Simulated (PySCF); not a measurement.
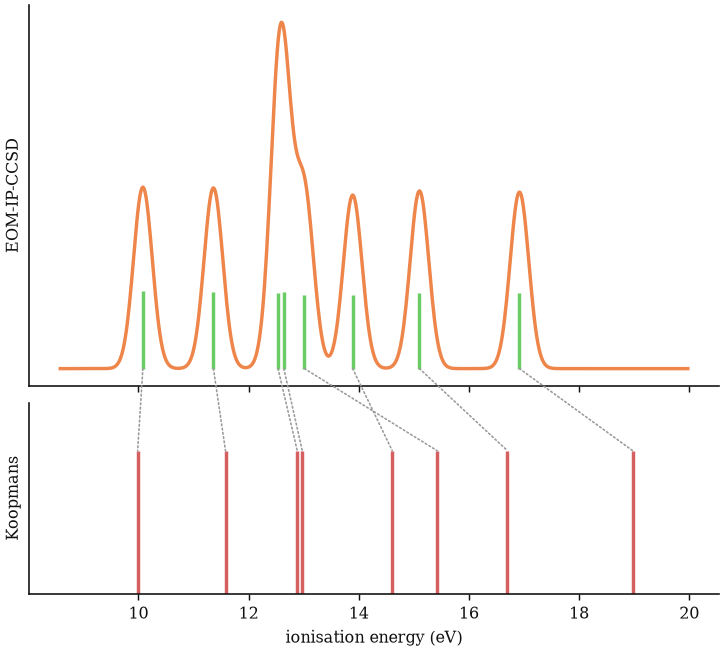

Valence photoelectron lines of C₅H₃N (t-cyanovinylacetylene), SMILES C#C/C=C/C#N: vertical EOM-IP-CCSD/aug-cc-pVDZ (frozen core, PySCF 2.14.0, at a PBE0-D3(BJ)/def2-SVP geometry (no frequency check); 8 lines, one for each of the 8 highest orbitals, so a line of a deeper orbital can be missing among them) above, Hartree-Fock orbital energies with the sign turned below, non-relativistic; dotted lines join each line to its leading orbital. Stick heights are one-hole weights (summed over degenerate lines), not cross-sections; Gaussian width 0.40 eV.

Q: What is the first vertical ionisation energy, and how far is Koopmans' value off?

A: 10.08 eV from the HOMO; Koopmans gives 9.98 eV, 0.10 eV too low.

Q: Do correlation and relaxation change the order of the lines?

A: Yes: in order of rising energy the holes are HOMO, HOMO−1, HOMO−2, HOMO−3, HOMO−5, HOMO−4, HOMO−6, HOMO−7.

Known limits of this run: small basis, so the lines can lie some tenths of an eV too low.

Timing: the PySCF run behind this (9 atoms in its input) took 3.6 min (wall time) on one thread of Intel Xeon Platinum 8375C, with a peak memory of 3 GiB. The host was shared, so the time is rough.
